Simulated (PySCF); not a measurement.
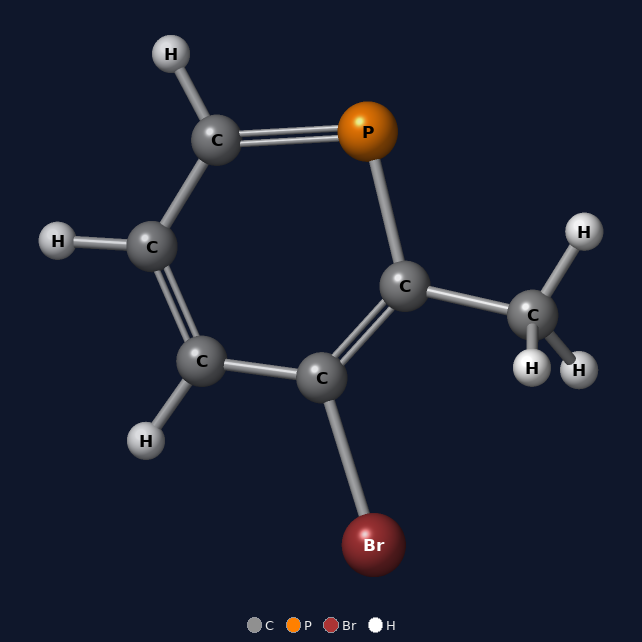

The computed structure is the end point of a GFN2-xTB optimisation. No frequency run is at hand to confirm it as a minimum. Properties computed with B3LYP/def2-SVPD, gas phase (PySCF 2.14.0). Excitations: vertical, linear response.

Give the lowest vertical singlet excitation at this level.

Answer. 4.48 eV.

Give the HOMO–LUMO gap at this level.

Answer. 5.11 eV.

Estimate the dipole moment.

Answer. 1.01 D.

What is the brightest of the 8 lowest singlets?

Answer. 5.47 eV.

The geometry is semi-empirical. Around Br, P such bond lengths and angles can be off by a tenth of an ångström or more and by several degrees, and values that hang on the shape move with them.

Cost: the TDDFT B3LYP/def2-SVPD run behind this (14 atoms in its input) took 41 s on one thread (processor not recorded).
